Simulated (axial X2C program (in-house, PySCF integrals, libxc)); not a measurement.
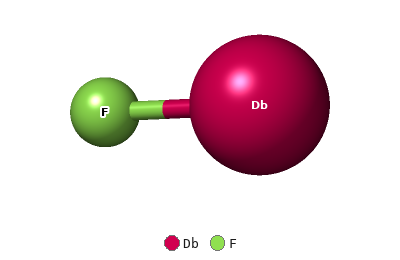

**Figure 1.** The molecule at the reference distance of 1.884 Å.

**Run report: DbF, relativistic diatomic calculation**

- system: DbF, single determinant with Ω = 1.
- method: HF, two-component X2C with atomic mean-field Coulomb and Gaunt terms, Db dyall-cv3z, F dyall-av3z (cores contracted) (axial X2C program (in-house, PySCF integrals, libxc))

**Input file**
```
{"zs": [105, 9], "q": 0, "bas": ["dyall-cv3z", "dyall-av3z"], "levels": ["PBE0", "HF", "BLYP"], "cc": true, "r0": 2.13, "thr": -1.0, "nmax": 90, "npts": 10, "nst": 2, "ntry": 6}
```

The line is the task of a batch: nuclear charges, charge, bases, the levels to run, a first guess of the distance and further settings. This report covers HF with spin-orbit coupling. The log is that of the reference distance 1.884 Å.

Hardware: 1 thread of Intel Xeon @ 2.60GHz (Ice Lake), 24 GiB of memory available, shared host.

Launched within a batch (the task file carries these settings):
```bash
python <driver script> task.json out
```

**Log**
```
two-component X2C + atomic mean field  HF
basis functions 276  fitting functions 1228  grid points 5076
iter        total energy     max residual
   1     -39730.572199749     2.81e+00
   2     -39730.631889853     1.79e-02
   3     -39730.636222364     1.71e-01
   4     -39730.640650062     1.38e-01
   5     -39730.644140647     1.09e-02
   6     -39730.645589009     3.27e-02
   7     -39730.646347526     2.53e-02
   8     -39730.646522398     2.54e-03
   9     -39730.646651102     1.22e-02
  10     -39730.646692629     4.73e-03
  11     -39730.646699727     4.05e-04
  12     -39730.646701901     6.02e-04
  13     -39730.646702156     2.44e-04
  14     -39730.646702233     6.88e-05
  15     -39730.646702269     1.15e-04
  16     -39730.646702285     5.72e-05
  17     -39730.646702291     6.49e-06
  18     -39730.646702292     1.17e-05
  19     -39730.646702292     5.93e-06
  20     -39730.646702292     6.92e-07
converged
one-electron -54127.84718752  Coulomb 14809.86429490  exact exchange -628.85103318  xc functional 0.00000000  nuclear repulsion 265.43124433  atomic mean-field constant -49.24402082
```

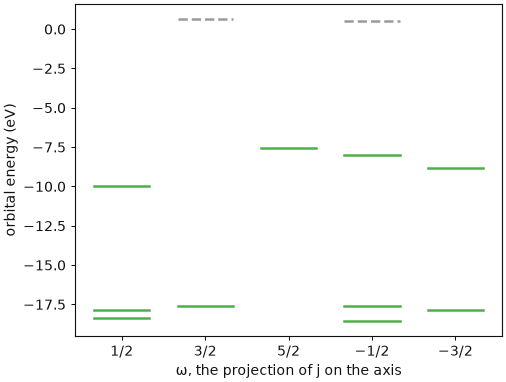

**Figure 2.** Orbital energies near the frontier at 1.88 Å, filled (solid) and empty (dashed). The highest filled spinor (5/2; 99 % Db d) lies at −7.55 eV, the lowest empty one (−1/2; 61 % Db p, 24 % Db s) at 0.51 eV.

**What the run reported**

```tsv
quantity	value
outcome	not converged in a step after the SCF shown
wall time	2.4 s
peak memory	0.82 GiB
```

**What went wrong**

The SCF whose log is shown converged, but a later step did not. The run therefore gave no full result. Hartree–Fock lacks correlation, so it usually binds too weakly.
